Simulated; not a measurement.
# Collinear magnetic orders of 1 ML Co on Nb(110), 1 substrate layers, part 2 of 2

Wanted: the moments of 1 ML Co on Nb(110), 1 substrate layers and the energy of each order that was tried.

Plane-wave spin-polarised DFT; first run at PBE; each input names its own settings.

So far, largest site moment (μB): step 4 (run 1 (ferro +)) 1.32.

## 5. Run 2 (antiferro q=(1/2,1/2,0) +−)

Level of this step: PBE; plane-wave spin-polarised DFT, collinear, PAW, self-consistent single point; PAW set soft_1.

Wavevectors q are in fractions of the reciprocal vectors of the first cell as typed.

Opposed moments come next; the k mesh has the same density, so that energies compare.

This order needs a doubled cell of 4 atoms.

input.yaml reads:

```yaml
crystal:
  lattice:
    - [3.3279, -4.706362, 0.0]
    - [3.3279, 0.0, 0.0]
    - [0.0, 0.0, 16.114917]
  atoms:
    - { symbol: Nb, position: [0.0, 0.0, 0.44632309] }
    - { symbol: Nb, position: [0.5, 0.0, 0.44632309] }
    - { symbol: Co, position: [0.0, 0.5, 0.55367691], spin: 2.0 }
    - { symbol: Co, position: [0.5, 0.5, 0.55367691], spin: -2.0 }
magnetization:
  spin_polarized: true
kpoints:
  mp_grid: { grid: [7, 14, 1] }
hamiltonian:
  xc: pbe
  pseudopotentials: { kind: paw, paw: { folder: soft_1 } }
scf:
  occupations: { method: fermi_dirac, width: 0.15 }
  lower_state_search: "off"
checkpoint:
  write: ground.run
  compress: false
  write_wavefunctions: false
  write_every: 100000
output:
  write_density: true
  write_potential: true
  elf: true
  volumetric_format: npy
```

Launch:

```bash
$ dft run input.yaml --threads 4 --pin off --max-ram 8192MiB --backend cpu --events-out ev --progress --plain --runs-dir out
```

Numbers of over 12 decimals in the logs are rounded to 6 here.

The program printed:

```text
[...]
Crystal: 4 atoms, lattice volume = 252.397 Å³
Basis set: ecut = 420 eV, 4965 PW (Γ)
Bands: 40, of which v1, the nominal top of the filled ones, is band 30 counted from 1 (29 counted from 0)
Symmetry: 4 space group operations
[...]
k-points: 32 of 98
[...]
Starting moments: Σ|m| = 4 μB on 2 of 4 sites
Starting magnetic order: antiferromagnet; a translation exchanges its spin sublattices: spin-degenerate at every k-point
[...]
SCF iter   1: F=—  HF=-19360.788833 eV  |F-HF|=—  |Δ(HF+E_count)|=         —  Δρ=1.04e-1 (↑1.04e-1 ↓1.04e-1)  dr2=1.31e2  dr2_m=8.34e0  M=0.000 μB ∫|m|=0.953 μB  β_m=0.30  ethr=3.10e-3  ⟨swp⟩=8.1  Hψ=6109  notcnv=0
[...]
SCF iter  17: F=-19352.323787 eV  HF=-19352.323787 eV  |F-HF|=8.19e-8  |Δ(HF+E_count)|=   1.90e-6  Δρ=2.88e-6 (↑2.88e-6 ↓2.88e-6)  dr2=1.99e-8  dr2_m=1.31e-8  M=0.000 μB ∫|m|=2.816 μB  ethr=1.67e-10  ⟨swp⟩=5.5  Hψ=5313  notcnv=0
SCF 1 converged in 17 iterations: F = -19352.323787 eV  dr2 = 1.99e-8
[...]
WARN: The output density's exchange-correlation potential varies sharply where the density is thin. Do not read a vacuum level from v_tot or v_xc, or from such a field of the output density. On a cell that repeats whose density bears no net charge and no dipole along the vacuum's axis use v_es (v_loc + v_h of the components); under efield.dipole_correction with no amplitude use v_es + v_field, which holds any externa [...]
SCF converged after 17 iterations
Magnetization: 0.0000 μB (30.0000 up, 30.0000 down)
Absolute magnetization: 2.8169 μB (∫|ρ↑−ρ↓|, with the PAW one-centre terms)
[...]
Per-site moments (μB) at R_I (Å): [(-0.127695, 0.990139), (0.127695, 0.990139), (1.080801, 0.990139), (-1.080801, 0.990139)]
Free energy (F): -19352.323787 eV
[...]
Internal energy: -19351.700979 eV  (E = F + TS)
E sigma→0 (E₀):  -19352.012383 eV
Entropy (-TS):   -0.622808 eV (-155.702 meV/atom)
Fermi energy:    1.032679 eV
[...]
--- Band table (eV; the first three rows and the last of 64) ---
  k-point 0 ↑: bands = [... 26 lower, -0.0584, 0.2263, 0.7483, 0.9006, 1.1236, 1.2649, 2.6951, 3.0161, ... 6 higher]
  k-point 1 ↑: bands = [... 26 lower, 0.0084, 0.1574, 0.7746, 0.9326, 1.1412, 1.2904, 2.5641, 2.8439, ... 6 higher]
  k-point 2 ↑: bands = [... 26 lower, 0.0112, 0.1729, 0.8485, 1.0099, 1.1784, 1.3625, 2.2537, 2.3344, ... 6 higher]
  k-point 31 ↓: bands = [... 26 lower, -0.2467, 0.2341, 0.4123, 0.6119, 1.2364, 1.4080, 1.8888, 2.0147, ... 6 higher]
```

It took 16 s on 4 threads of Arm Neoverse V1, shared host; peak memory 0.95 GiB; 60 s of CPU time.

Site moment by atom:

```tsv
atom	site moment (μB)
Nb1	-0.13
Nb2	0.13
Co3	1.08
Co4	-1.08
```

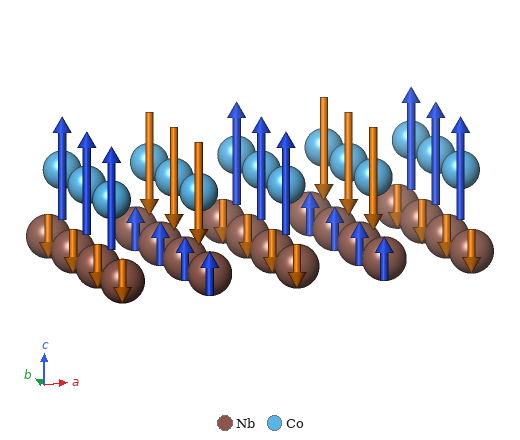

Site moment as arrows, the longest 1.08 μB. Up and down stand for the sign. Arrows give size and sign along the axis of quantisation, drawn up and down the page. Each arrow also spans its atom, so small moments look longer than they are. The two directions have two colours. 2×3×1 cells are drawn. Some periodic images of atoms are drawn too.

The run ends antiferromagnetic, with moments up to 1.08 μB, 27.4 meV an atom above the first run in free energy.

## 6. Order 3, typed as antiferro q=(0,1/2,0) +−

A self-consistent run from these starting moments shows which magnetic state they lead to.

The cell is doubled to 4 atoms to hold this order.

This run holds the same structure in another cell (a 5.764 → 2.882 Å, b 3.328 → 5.764 Å, γ 54.7 → 109.5°).

input.yaml, the sections that differ from step 5:

```yaml
crystal:
  lattice:
    - [1.66395, -2.353181, 0.0]
    - [3.3279, 4.706362, 0.0]
    - [0.0, 0.0, 16.114917]
  atoms:
    - { symbol: Nb, position: [0.0, 0.0, 0.44632309] }
    - { symbol: Nb, position: [0.0, 0.5, 0.44632309] }
    - { symbol: Co, position: [0.5, 0.25, 0.55367691], spin: 2.0 }
    - { symbol: Co, position: [0.5, 0.75, 0.55367691], spin: -2.0 }
kpoints:
  mp_grid: { grid: [14, 7, 1] }
# magnetization, hamiltonian, scf, checkpoint: as in step 5
# output: removed
```

The program printed:

```text
[...]
Crystal: 4 atoms, lattice volume = 252.397 Å³
Basis set: ecut = 420 eV, 4937 PW (Γ)
Bands: 40, of which v1, the nominal top of the filled ones, is band 30 counted from 1 (29 counted from 0)
Symmetry: 2 space group operations
[...]
k-points: 50 of 98
[...]
Starting moments: Σ|m| = 4 μB on 2 of 4 sites
[...]
Absolute magnetization: 2.6726 μB (∫|ρ↑−ρ↓|, with the PAW one-centre terms)
[...]
Per-site moments (μB) at R_I (Å): [(7.874338562009156e-17, 0.990139), (-5.0663250801876445e-17, 0.990139), (1.115499, 0.990139), (-1.115499, 0.990139)]
Free energy (F): -19352.321695 eV
[...]
Internal energy: -19351.721471 eV  (E = F + TS)
E sigma→0 (E₀):  -19352.021583 eV
Entropy (-TS):   -0.600224 eV (-150.056 meV/atom)
Fermi energy:    1.016477 eV
[...]
[key lines of the parts left out:]
SCF converged after 20 iterations
Magnetization: 0.0000 μB (30.0000 up, 30.0000 down)
```

Elapsed: 20 s, on 4 threads; peak memory 0.91 GiB.

Site moment by atom:

```tsv
atom	site moment (μB)
Nb1	0.00
Nb2	0.00
Co3	1.12
Co4	-1.12
```

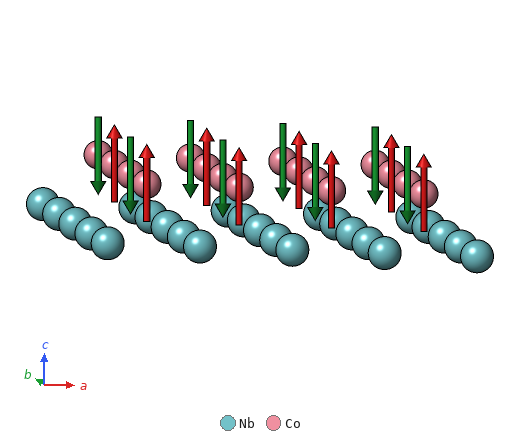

Site moment as arrows, the longest 1.12 μB. Up and down stand for the sign. Arrows give size and sign along the axis of quantisation, drawn up and down the page. The two directions have two colours. 4×2×1 cells are drawn. Some periodic images of atoms are drawn too.

The run ends antiferromagnetic, with moments up to 1.12 μB, 27.9 meV an atom above the first run in free energy.

## 7. Energies of the orders

Lowest of the starts tried; no proof of the ground state. Ranking, by row:

```tsv
typed order	final state	order kept	energy over the lowest (meV an atom)	energy (meV a magnetic atom)	largest moment (μB)	net moment (μB a cell)	atoms
ferro +	ferromagnetic	yes	0	0	1.316	1.57	2
antiferro q=(1/2,1/2,0) +-	antiferromagnetic	yes	27.38	54.75	1.081	0	4
antiferro q=(0,1/2,0) +-	antiferromagnetic	yes	27.9	55.8	1.115	0	4
```

## 8. Do the couplings give these energies?

Couplings from a run on the lowest state (constrained moments), for some of the shells:

```tsv
pair	distance (Å)	mean J (meV)	range within the shell (meV)
Co–Co	2.88	6.21	0
Co–Co	3.33	1.17	0
Co–Co	4.71	5.73	0
Co–Co	5.52	1.31	0
Co–Co	5.76	0.129	0
```

With E = −Σ J e·e over ordered pairs, summed pair by pair out to 6.66 Å, the orders cost (meV a magnetic atom):

```tsv
typed order	self-consistent	from the couplings
ferro +	0.0	0.0
antiferro q=(1/2,1/2,0) +-	54.8	60.2
antiferro q=(0,1/2,0) +-	55.8	57.7
```

## 9. Results

```json
{"lowest state found": "ferromagnetic (typed ferro +)", "largest site moment in that state": "1.32 μB", "net moment a cell in that state": "1.57 μB", "next state": "antiferromagnetic, 54.8 meV a magnetic atom higher"}
```

**Reading.** Of the runs that finished, the ferromagnetic state from the start «ferro +» lies lowest, with moments up to 1.32 μB, 55 meV a magnetic atom below the next, an antiferromagnetic state. The couplings rank the orders otherwise than the self-consistent runs; why was not tested. These are free energies at a smearing of 0.15 eV.

**Limits.** Only free energies at a smearing of 0.15 eV are compared; with states at the Fermi level the differences shift at zero width. Only the starts of this study were tried, which is no proof of the ground state: further patterns and wavevectors are not in the ranking. The program's own search for lower states was off in the run that this rests on.

[Logs and program files are shortened in this print: banners, set-up blocks, solver, clock and traceback lines can be left out without a mark of their own.]

[Logs are printed without paths, hosts, clocks, repeated set-up lines and the standing remarks that a program may print on its own settings, such as how far it seeks lower states.]

[Hosts, paths, dates, database ids (printed as entryN), source tags and the programs' standing remarks are cut or masked in the printed files.]

[Where a cell is said to come from a database of computed structures, the database is the Materials Project.]
